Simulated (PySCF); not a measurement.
C3GaN3 (Ga(CN)3)

```yaml
atoms:
  - { symbol: Ga, position_ang: [0.0080, -0.0138, -0.0086] }
  - { symbol: C, position_ang: [1.9193, -0.0030, -0.0124] }
  - { symbol: N, position_ang: [3.0795, 0.0035, -0.0148] }
  - { symbol: C, position_ang: [-0.9538, 1.6378, -0.0353] }
  - { symbol: N, position_ang: [-1.5332, 2.6428, -0.0519] }
  - { symbol: C, position_ang: [-0.9303, -1.6787, 0.0188] }
  - { symbol: N, position_ang: [-1.4976, -2.6907, 0.0356] }
```

Geometry: PBE0-D3(BJ)/def2-SVP.

These are results of PBE0/def2-SVPD, SCF density, gas phase (PySCF), not measurements.

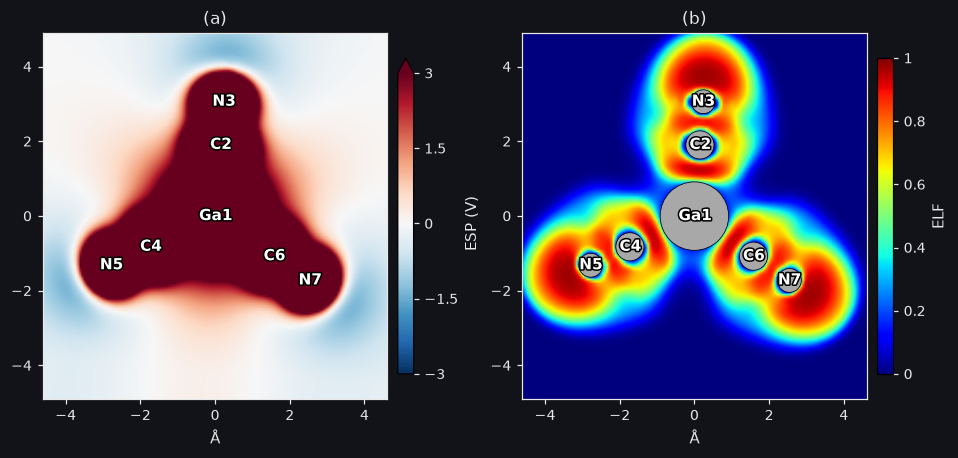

Figure 1. (a) electrostatic potential; (b) ELF on the molecular plane. Grey discs cover the atomic cores in the ELF map.

What do the fields say about this system?

Answer.
- Atoms in the plane: Ga, C and N.
- C–N (1.16 Å): the ELF peaks at about 0.90 between the atoms: a short, multiple covalent bond.
- C–Ga (1.91 Å): the ELF peaks at about 0.95 in the valence shell of C, 0.7 Å from its nucleus, and is about 0.50 at the midpoint.
- The ELF also peaks beside N7, N5 and N3, away from the bonds: lone-pair regions.
- In this plane, outside the dense part of the molecule, the potential is most negative (−1.4 V) near N3, N5 and N7.

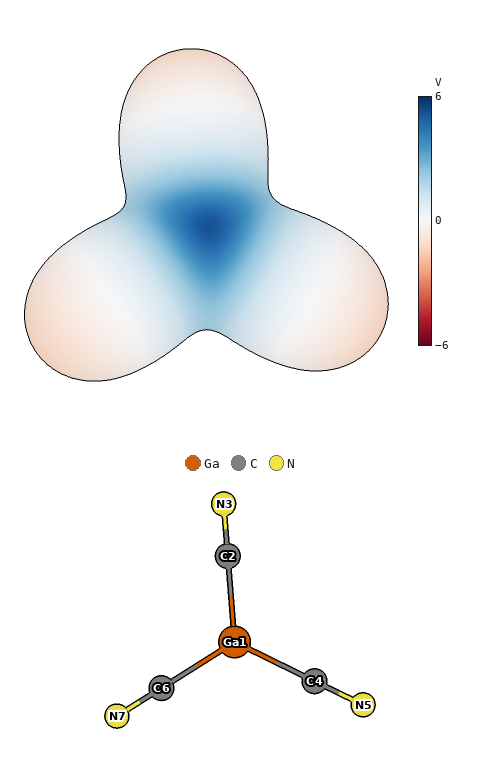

Figure 2. The electrostatic potential painted on the density surface at 0.002 e/bohr³, seen at a tilt; red is negative and blue positive. The bare structure is drawn below in the same view.

Where is the surface potential most negative and most positive?

Answer. The most negative region (about −1.2 V, or −28 kcal/mol for a unit charge) lies over N3, N5 and N7, the most positive (about +5.1 V, or +118 kcal/mol for a unit charge) over Ga1.

What dipole moment does the calculation give?

Answer. Its dipole moment is 0.04 D.

Run time: the TDDFT PBE0/def2-SVPD run behind this (7 atoms in its input) needed 58 s of wall time on one thread of Intel Xeon at 2.5 GHz, with a peak memory of 0.65 GiB. The host was shared with other jobs, which can slow a run.
